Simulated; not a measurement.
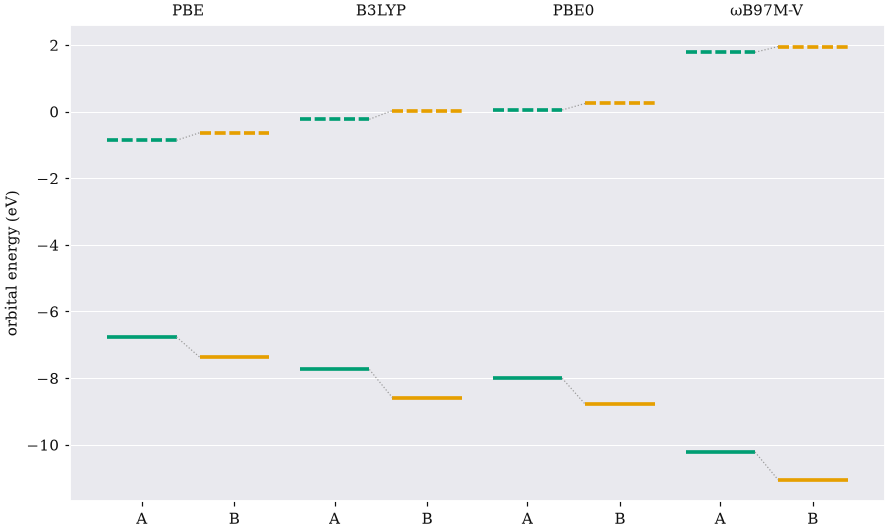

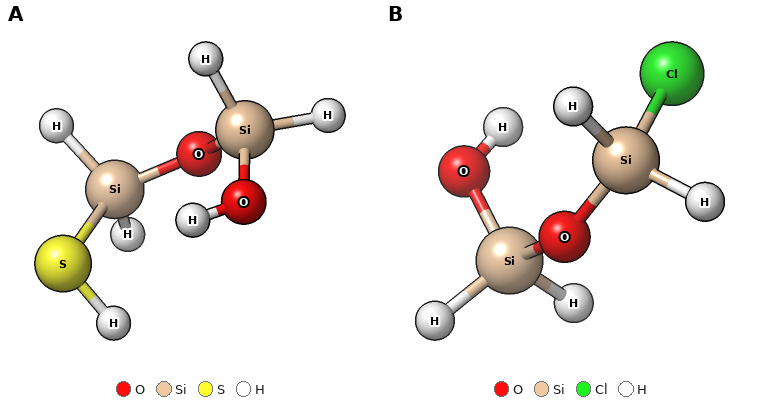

One change: A, Si₂H₆SO₂ (SMILES O[SiH2]O[SiH2]S), becomes B, Si₂H₅O₂Cl (SMILES O[SiH2]O[SiH2]Cl). SH on Si is replaced by Cl. HOMO (solid) and LUMO (dashed) computed in def2-TZVPP at PBE0-D4/def2-TZVP geometries, both minima by their frequencies, gas phase. Empty levels above zero depend strongly on the basis.

Question: What does the change do to HOMO and LUMO?

Answer: PBE: the HOMO falls by 0.61 eV, the LUMO rises by 0.23 eV, and the separation goes from 5.90 to 6.73 eV. B3LYP: the HOMO falls by 0.85 eV, the LUMO rises by 0.26 eV, and the separation goes from 7.51 to 8.62 eV. PBE0: the HOMO falls by 0.78 eV, the LUMO rises by 0.20 eV, and the separation goes from 8.05 to 9.03 eV. ωB97M-V: the HOMO falls by 0.83 eV, the LUMO rises by 0.17 eV, and the separation goes from 12.00 to 13.00 eV.

Question: Do the functionals agree on the effect?

Answer: They agree on the direction for both levels; the HOMO shift lies between −0.85 and −0.61 eV and the LUMO shift between 0.17 and 0.26 eV, while the separations themselves differ by up to 6.3 eV between functionals.

Note: one conformer of each flexible molecule.
